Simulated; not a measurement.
## Geometry relaxation of Be62Ga2C32 (part 1 of 3)

- system: Be62Ga2C32 (defect cell, 96 atoms in the cell)
- method: DFT, PBEsol, PAW, plane waves

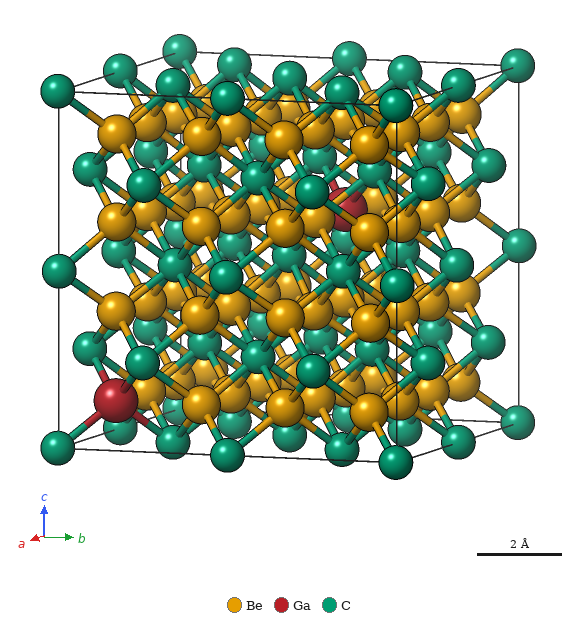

**Figure 1.** The starting structure (ball-and-stick view of the cell of the calculation, seen slightly off an axis).

Input file
```yaml
crystal:
  lattice:
    - [8.621276, 0.000000, 0.000000]
    - [0.000000, 8.621276, 0.000000]
    - [0.000000, 0.000000, 8.621276]
  atoms:
    - { symbol: Be, position: [0.374433, 0.121939, 0.124591] }
    - { symbol: Be, position: [0.378124, 0.123032, 0.625407] }
    - { symbol: Be, position: [0.373395, 0.623205, 0.124521] }
    - { symbol: Be, position: [0.875263, 0.126489, 0.625280] }
    - { symbol: Be, position: [0.876418, 0.624920, 0.124638] }
    - { symbol: Be, position: [0.875824, 0.624723, 0.627902] }
    - { symbol: Be, position: [0.124347, 0.374661, 0.126505] }
    - { symbol: Be, position: [0.125441, 0.368378, 0.625139] }
    - { symbol: Be, position: [0.125001, 0.873595, 0.122767] }
    - { symbol: Be, position: [0.126137, 0.876388, 0.624765] }
    - { symbol: Be, position: [0.626312, 0.375862, 0.125604] }
    - { symbol: Be, position: [0.624389, 0.374507, 0.627003] }
    - { symbol: Be, position: [0.625884, 0.873881, 0.125786] }
    - { symbol: Be, position: [0.626183, 0.878249, 0.623706] }
    - { symbol: Be, position: [0.125299, 0.124249, 0.372209] }
    - { symbol: Be, position: [0.124715, 0.124739, 0.874235] }
    - { symbol: Be, position: [0.122146, 0.625777, 0.374660] }
    - { symbol: Be, position: [0.122986, 0.625926, 0.878703] }
    - { symbol: Be, position: [0.623890, 0.126875, 0.373542] }
    - { symbol: Be, position: [0.623071, 0.125836, 0.875683] }
    - { symbol: Be, position: [0.621329, 0.618016, 0.367357] }
    - { symbol: Be, position: [0.624542, 0.623246, 0.875463] }
    - { symbol: Be, position: [0.121530, 0.126705, 0.128054] }
    - { symbol: Be, position: [0.127469, 0.116522, 0.621790] }
    - { symbol: Be, position: [0.121426, 0.625648, 0.123895] }
    - { symbol: Be, position: [0.121617, 0.629606, 0.624333] }
    - { symbol: Be, position: [0.626289, 0.124920, 0.123456] }
    - { symbol: Be, position: [0.623075, 0.126289, 0.626352] }
    - { symbol: Be, position: [0.623216, 0.625738, 0.123973] }
    - { symbol: Be, position: [0.623081, 0.624526, 0.626799] }
    - { symbol: Be, position: [0.374904, 0.373612, 0.377694] }
    - { symbol: Be, position: [0.375647, 0.377090, 0.876416] }
    - { symbol: Be, position: [0.378005, 0.872987, 0.375401] }
    - { symbol: Be, position: [0.376006, 0.874063, 0.878969] }
    - { symbol: Be, position: [0.875128, 0.372483, 0.374163] }
    - { symbol: Be, position: [0.873175, 0.377628, 0.875149] }
    - { symbol: Be, position: [0.876344, 0.877561, 0.372205] }
    - { symbol: Be, position: [0.877075, 0.874621, 0.871461] }
    - { symbol: Be, position: [0.376039, 0.375699, 0.129313] }
    - { symbol: Be, position: [0.375485, 0.372481, 0.625342] }
    - { symbol: Be, position: [0.376530, 0.873785, 0.125673] }
    - { symbol: Be, position: [0.379457, 0.875821, 0.626648] }
    - { symbol: Be, position: [0.870750, 0.375194, 0.122829] }
    - { symbol: Be, position: [0.876341, 0.377029, 0.623329] }
    - { symbol: Be, position: [0.874109, 0.872637, 0.122159] }
    - { symbol: Be, position: [0.871573, 0.872616, 0.625342] }
    - { symbol: Be, position: [0.373975, 0.125747, 0.374109] }
    - { symbol: Be, position: [0.376274, 0.127292, 0.870498] }
    - { symbol: Be, position: [0.375800, 0.621867, 0.376198] }
    - { symbol: Be, position: [0.375587, 0.623268, 0.874188] }
    - { symbol: Be, position: [0.872627, 0.123986, 0.375023] }
    - { symbol: Be, position: [0.872945, 0.126142, 0.871694] }
    - { symbol: Be, position: [0.877126, 0.625498, 0.377170] }
    - { symbol: Be, position: [0.874766, 0.621222, 0.874977] }
    - { symbol: Be, position: [0.121547, 0.372966, 0.372053] }
    - { symbol: Be, position: [0.130237, 0.372581, 0.871041] }
    - { symbol: Be, position: [0.126941, 0.875143, 0.373419] }
    - { symbol: Be, position: [0.126622, 0.877990, 0.873774] }
    - { symbol: Be, position: [0.625881, 0.376345, 0.371532] }
    - { symbol: Be, position: [0.626036, 0.377507, 0.872914] }
    - { symbol: Be, position: [0.623947, 0.875236, 0.376790] }
    - { symbol: Be, position: [0.624563, 0.875915, 0.878339] }
    - { symbol: Ga, position: [0.373732, 0.622040, 0.624288] }
    - { symbol: Ga, position: [0.874877, 0.124174, 0.124803] }
    - { symbol: C, position: [0.000999, 0.997420, 0.000602] }
    - { symbol: C, position: [0.996520, 0.000014, 0.495725] }
    - { symbol: C, position: [0.001560, 0.499690, 0.000892] }
    - { symbol: C, position: [0.999422, 0.495036, 0.499150] }
    - { symbol: C, position: [0.498965, 0.001370, 0.001431] }
    - { symbol: C, position: [0.499442, 0.996850, 0.497314] }
    - { symbol: C, position: [0.493548, 0.500369, 0.000938] }
    - { symbol: C, position: [0.497520, 0.500195, 0.504546] }
    - { symbol: C, position: [0.248895, 0.248614, 0.001241] }
    - { symbol: C, position: [0.248403, 0.248532, 0.500165] }
    - { symbol: C, position: [0.248687, 0.753128, 0.000221] }
    - { symbol: C, position: [0.248326, 0.746670, 0.500194] }
    - { symbol: C, position: [0.750199, 0.247787, 0.999030] }
    - { symbol: C, position: [0.751548, 0.254446, 0.496376] }
    - { symbol: C, position: [0.752688, 0.748685, 0.999199] }
    - { symbol: C, position: [0.749121, 0.751259, 0.498402] }
    - { symbol: C, position: [0.249560, 0.999525, 0.253397] }
    - { symbol: C, position: [0.249240, 0.001505, 0.749030] }
    - { symbol: C, position: [0.242702, 0.501926, 0.247023] }
    - { symbol: C, position: [0.252415, 0.502252, 0.753579] }
    - { symbol: C, position: [0.749530, 0.001511, 0.251419] }
    - { symbol: C, position: [0.748999, 0.002096, 0.753731] }
    - { symbol: C, position: [0.751816, 0.500040, 0.248822] }
    - { symbol: C, position: [0.751412, 0.499137, 0.749848] }
    - { symbol: C, position: [0.001440, 0.248325, 0.249323] }
    - { symbol: C, position: [0.998017, 0.251010, 0.746539] }
    - { symbol: C, position: [0.000660, 0.752942, 0.246416] }
    - { symbol: C, position: [0.998433, 0.749052, 0.748021] }
    - { symbol: C, position: [0.500192, 0.251362, 0.249565] }
    - { symbol: C, position: [0.503441, 0.250983, 0.748367] }
    - { symbol: C, position: [0.503008, 0.747570, 0.251904] }
    - { symbol: C, position: [0.502703, 0.754800, 0.751576] }
  symmetry: { detect: false }
kpoints:
  mp_grid: { grid: [1, 1, 1], shift: [0.25, 0.25, 0.25] }
hamiltonian:
  xc: pbesol
scf:
  occupations: { method: fermi_dirac, width: 0.01 }
relax:
  f_tol: 0.03
  max_steps: 80
  escape_saddle: false
  adjacent_minimum: "off"
output:
  forces: true
  eigenvalues: true
  populations: true
```

Machine: 8 threads of Intel Xeon, 14 GiB of memory available, shared host.

Launched with:
```bash
dft run in.yaml --threads 8 --pin off --max-ram 13300MiB --runs-dir r --events-out ev --progress --plain
```

Output
```
Pseudopotentials: kind: paw
Functional definition: PBEsol
  exchange = pbesol_x
  correlation = pbesol_c
Crystal: 96 atoms, lattice volume = 640.788 Å³
Basis set: ecut = 420 eV, 12533 PW (Γ), exchange–correlation on 120×120×120 points (8 copies of the dense FFT grid, shifted against one another)
Bands: 235, of which v1, the nominal top of the filled ones, is band 139 counted from 1 (138 counted from 0)
Symmetry: 1 space group operations
k-points: 1
Non-local potential: Be, projectors of the file, l = 0: 2, l = 1: 2, l = 2: 1
Non-local potential: Ga, projectors of the file, l = 0: 2, l = 1: 2, l = 2: 3, l = 3: 1
Non-local potential: C, projectors of the file, l = 0: 2, l = 1: 2, l = 2: 1
PAW form: soft (Blöchl's): semilocal exchange-correlation on the pseudo side does not see the compensation charge
PAW frozen core: Be, regenerated for the run's functional, and the local potential with it (the file was generated under x = pbe(κ = 0.804, μ = 0.2195149727645171), c = pbe(β = 0.06672455060314922))
PAW frozen core: Ga, regenerated for the run's functional, and the local potential with it (the file was generated under x = pbe(κ = 0.804, μ = 0.2195149727645171), c = pbe(β = 0.06672455060314922))
PAW frozen core: C, regenerated for the run's functional, and the local potential with it (the file was generated under x = pbe(κ = 0.804, μ = 0.2195149727645171), c = pbe(β = 0.06672455060314922))
PAW one-centre angular grid: Be, 110 points (default); XC on 64 Gauss nodes
PAW one-centre angular grid: Ga, 590 points (default); XC on 64 Gauss nodes
PAW one-centre angular grid: C, 110 points (default); XC on 64 Gauss nodes
Initial density: superposition of atomic densities (neutral atoms: chi_scale 0, normalization atom), corrected by the library's trained network
Initial wavefunctions: pseudopotential atomic-orbital guess
Functional: x = pbesol(κ = 0.804, μ = 0.12345679012345678), c = pbesol(β = 0.046)
SCF iter   1: F=—  HF=-20995.123441 eV  |F-HF|=—  |Δ(HF+E_count)|=         —  Δρ=8.79e-3  dr2=7.15e-1  ethr=1.77e-3  ⟨swp⟩=7.0  Hψ=1368  notcnv=0  defer=51
preconditioner: auto → Resta (q_TF=auto, 2.374 Å⁻¹)  ε∞=4.2  [insulator: Δε(μ)=0.071 eV  Ē_g=13.586 eV  σ=0.010 eV  W_gap=0.94  n_scr=146 (ndim 8)  ℏωp=24.5 eV  f_vac=0.000  D(μ)=11.77/eV (n_scr^D=80)  ε∞_Penn≈4.2]
SCF iter   2: F=—  HF=-20994.932212 eV  |F-HF|=—  |Δ(HF+E_count)|=   1.91e-1  Δρ=2.93e-3  dr2=7.26e-2  ethr=2.57e-4  ⟨swp⟩=3.0  Hψ=391  notcnv=0  defer=90
SCF iter   3: F=—  HF=-20994.915472 eV  |F-HF|=—  |Δ(HF+E_count)|=   1.67e-2  Δρ=1.15e-3  dr2=8.66e-3  ethr=2.61e-5  ⟨swp⟩=2.0  Hψ=239  notcnv=0  defer=90
SCF iter   4: F=—  HF=-20994.913046 eV  |F-HF|=—  |Δ(HF+E_count)|=   2.43e-3  Δρ=6.02e-4  dr2=3.28e-3  ethr=3.12e-6  ⟨swp⟩=2.0  Hψ=290  notcnv=0  defer=90
SCF iter   5: F=—  HF=-20994.912315 eV  |F-HF|=—  |Δ(HF+E_count)|=   7.31e-4  Δρ=1.44e-4  dr2=1.40e-4  ethr=1.18e-6  ⟨swp⟩=2.0  Hψ=289  notcnv=0  defer=90
SCF iter   6: F=-20994.912290 eV  HF=-20994.912294 eV  |F-HF|=3.77e-6  |Δ(HF+E_count)|=   2.12e-5  Δρ=4.81e-5  dr2=1.23e-5  ethr=8.09e-9  ⟨swp⟩=12.0  Hψ=1599  notcnv=0
SCF 1 converged in 6 iterations: F = -20994.912290 eV  dr2 = 1.23e-5
  greatest PAW one-centre occupation: 0.995 electrons in one spin orbital (limit 2), on the Ga atom at site 62 (counted from 0), in its partial waves of l = 2
relax step   1: F+E_penalty+E_count = -20994.91229017 eV  Δ(F+E_penalty+E_count) = +0.000e0 eV  max|allowed force component| = 2.516e0 eV/Å  Δτ_max = 0.0000 Å  (6 SCF iters, dr2 threshold 2.25e-5 eV, accepted)
Initial density: handed on by an earlier stage of this run
Initial wavefunctions: those handed on with the density
iter 1 solved again at ethr=1.52e-4 eV; its pass at ethr=3.10e-3 eV (dr2=4.22e-1 eV) is discarded
SCF iter   1: F=—  HF=-20996.810525 eV  |F-HF|=—  |Δ(HF+E_count)|=         —  Δρ=6.38e-3  dr2=4.20e-1  ethr=1.52e-4  ⟨swp⟩=2.0  Hψ=724  notcnv=0  defer=90
preconditioner: auto → Resta (q_TF=auto, 2.374 Å⁻¹)  ε∞=4.2  [insulator: Δε(μ)=0.031 eV  Ē_g=13.620 eV  σ=0.010 eV  W_gap=0.64  n_scr=146 (ndim 8)  ℏωp=24.5 eV  f_vac=0.000  D(μ)=71.02/eV (n_scr^D=948)  ε∞_Penn≈4.2]
SCF iter   2: F=—  HF=-20996.704456 eV  |F-HF|=—  |Δ(HF+E_count)|=   1.06e-1  Δρ=2.68e-3  dr2=5.27e-2  ethr=1.51e-4  ⟨swp⟩=2.0  Hψ=241  notcnv=0  defer=90
preconditioner: auto → Kerker (q_TF=auto, 2.374 Å⁻¹)  [metal: Δε(μ)=0.021 eV  Ē_g=13.633 eV  σ=0.010 eV  W_gap=0.47  n_scr=146 (ndim 8)  ℏωp=24.5 eV  f_vac=0.000  D(μ)=94.72/eV (n_scr^D=1502)]
SCF iter   3: F=—  HF=-20996.686714 eV  |F-HF|=—  |Δ(HF+E_count)|=   1.77e-2  Δρ=7.55e-4  dr2=3.91e-3  ethr=1.89e-5  ⟨swp⟩=3.0  Hψ=293  notcnv=0  defer=90
preconditioner: auto → Resta (q_TF=auto, 2.374 Å⁻¹)  ε∞=4.2  [insulator: Δε(μ)=0.024 eV  Ē_g=13.633 eV  σ=0.010 eV  W_gap=0.53  n_scr=146 (ndim 8)  ℏωp=24.5 eV  f_vac=0.000  D(μ)=86.28/eV (n_scr^D=1308)  ε∞_Penn≈4.2]
SCF iter   4: F=—  HF=-20996.685738 eV  |F-HF|=—  |Δ(HF+E_count)|=   9.76e-4  Δρ=3.37e-4  dr2=9.30e-4  ethr=1.41e-6  ⟨swp⟩=2.0  Hψ=380  notcnv=0  defer=90
SCF iter   5: F=—  HF=-20996.685498 eV  |F-HF|=—  |Δ(HF+E_count)|=   2.40e-4  Δρ=9.76e-5  dr2=5.35e-5  ethr=3.35e-7  ⟨swp⟩=3.0  Hψ=284  notcnv=0  defer=90
SCF iter   6: F=-20996.685487 eV  HF=-20996.685489 eV  |F-HF|=2.03e-6  |Δ(HF+E_count)|=   8.51e-6  Δρ=2.65e-5  dr2=4.53e-6  ethr=1.92e-8  ⟨swp⟩=11.0  Hψ=1230  notcnv=0
SCF 2 converged in 6 iterations: F = -20996.685487 eV  dr2 = 4.53e-6
relax step   2: F+E_penalty+E_count = -20996.68548746 eV  Δ(F+E_penalty+E_count) = -1.773e0 eV  max|allowed force component| = 1.271e0 eV/Å  Δτ_max = 0.0605 Å  (6 SCF iters, dr2 threshold 1.00e-4 eV, accepted)
iter 1 solved again at ethr=1.38e-3 eV; its pass at ethr=3.10e-3 eV (dr2=3.85e0 eV) is discarded
SCF iter   1: F=—  HF=-20993.505882 eV  |F-HF|=—  |Δ(HF+E_count)|=         —  Δρ=1.95e-2  dr2=3.86e0  ethr=1.38e-3  ⟨swp⟩=1.0  Hψ=1075  notcnv=0  defer=61
preconditioner: auto → Resta (q_TF=auto, 2.374 Å⁻¹)  ε∞=4.3  [insulator: Δε(μ)=1.083 eV  Ē_g=13.520 eV  σ=0.010 eV  W_gap=1.00  n_scr=146 (ndim 8)  ℏωp=24.5 eV  f_vac=0.000  D(μ)=0.00/eV (n_scr^D=0)  ε∞_Penn≈4.3]
SCF iter   2: F=—  HF=-20992.516088 eV  |F-HF|=—  |Δ(HF+E_count)|=   9.90e-1  Δρ=7.90e-3  dr2=5.11e-1  ethr=1.38e-3  ⟨swp⟩=2.0  Hψ=209  notcnv=0  defer=61
relax step   3: F+E_penalty+E_count = -20992.34180198 eV  Δ(F+E_penalty+E_count) = +4.344e0 eV  max|allowed force component| = 2.824e0 eV/Å  Δτ_max = 0.2000 Å  (7 SCF iters, dr2 threshold 1.00e-4 eV, rejected (line search))
preconditioner: auto → Kerker (q_TF=auto, 2.374 Å⁻¹)  [metal: Δε(μ)=0.007 eV  Ē_g=13.596 eV  σ=0.010 eV  W_gap=0.18  n_scr=146 (ndim 8)  ℏωp=24.5 eV  f_vac=0.000  D(μ)=114.40/eV (n_scr^D=1934)]
preconditioner: auto → Resta (q_TF=auto, 2.374 Å⁻¹)  ε∞=4.2  [insulator: Δε(μ)=0.033 eV  Ē_g=13.587 eV  σ=0.010 eV  W_gap=0.67  n_scr=146 (ndim 8)  ℏωp=24.5 eV  f_vac=0.000  D(μ)=59.76/eV (n_scr^D=738)  ε∞_Penn≈4.2]
relax step   4: F+E_penalty+E_count = -20997.53521390 eV  Δ(F+E_penalty+E_count) = -8.497e-1 eV  max|allowed force component| = 1.315e-1 eV/Å  Δτ_max = 0.0760 Å  (9 SCF iters, accepted)
preconditioner: auto → Resta (q_TF=auto, 2.374 Å⁻¹)  ε∞=4.2  [insulator: Δε(μ)=0.534 eV  Ē_g=13.578 eV  σ=0.010 eV  W_gap=1.00  n_scr=146 (ndim 8)  ℏωp=24.5 eV  f_vac=0.000  D(μ)=0.00/eV (n_scr^D=0)  ε∞_Penn≈4.2]
relax step   5: F+E_penalty+E_count = -20997.02614597 eV  Δ(F+E_penalty+E_count) = +5.091e-1 eV  max|allowed force component| = 6.827e-1 eV/Å  Δτ_max = 0.0570 Å  (7 SCF iters, dr2 threshold 1.08e-6 eV, rejected (line search))
preconditioner: auto → Resta (q_TF=auto, 2.374 Å⁻¹)  ε∞=4.2  [insulator: Δε(μ)=0.039 eV  Ē_g=13.581 eV  σ=0.010 eV  W_gap=0.75  n_scr=146 (ndim 8)  ℏωp=24.5 eV  f_vac=0.000  D(μ)=43.56/eV (n_scr^D=460)  ε∞_Penn≈4.2]
SCF 6 converged in 8 iterations: F = -20997.557690 eV  dr2 = 2.73e-8
relax step   6: F+E_penalty+E_count = -20997.55769001 eV  Δ(F+E_penalty+E_count) = -2.248e-2 eV  max|allowed force component| = 6.195e-2 eV/Å  Δτ_max = 0.0095 Å  (8 SCF iters, accepted)
```

Time and hardware: the PBEsol relaxation behind this (96 atoms in its input) took 30 s of wall time on 8 threads of Intel Xeon Platinum 8488C. The machine was shared, so the time is rough. The program was a development build.
